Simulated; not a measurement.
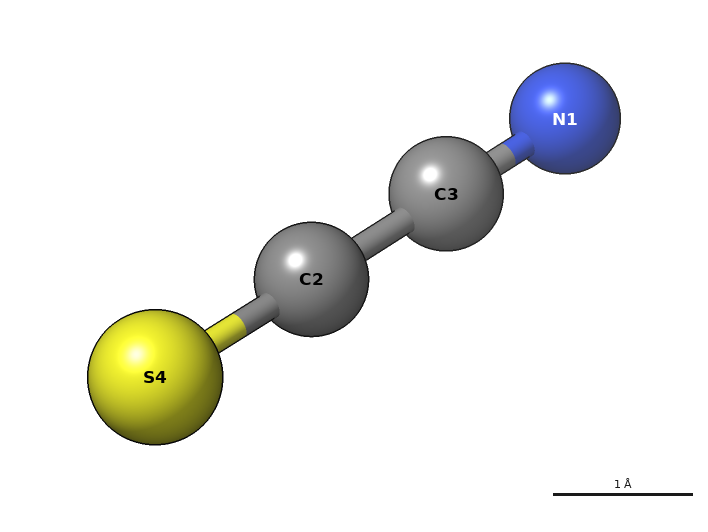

Atoms carry their numbers in the input. Charge 0, doublet. The geometry was computed by an optimisation with PBE0-D4/def2-TZVP. No frequency run is at hand to confirm it as a minimum.

How are the neighbours of atom 3 arranged?

C3 has 2 neighbours (N1 at 1.17, C2 at 1.33 Å); the arrangement is linear.

How are the neighbours of atom 2 arranged?

C2 has 2 neighbours (C3 at 1.33, S4 at 1.54 Å); the arrangement is linear.

Cost: the PBE0-D4/def2-TZVP run behind this (4 atoms in its input) took 2.8 min on 2 threads of Arm Neoverse V2. The host was shared with other jobs. The program was a development build.
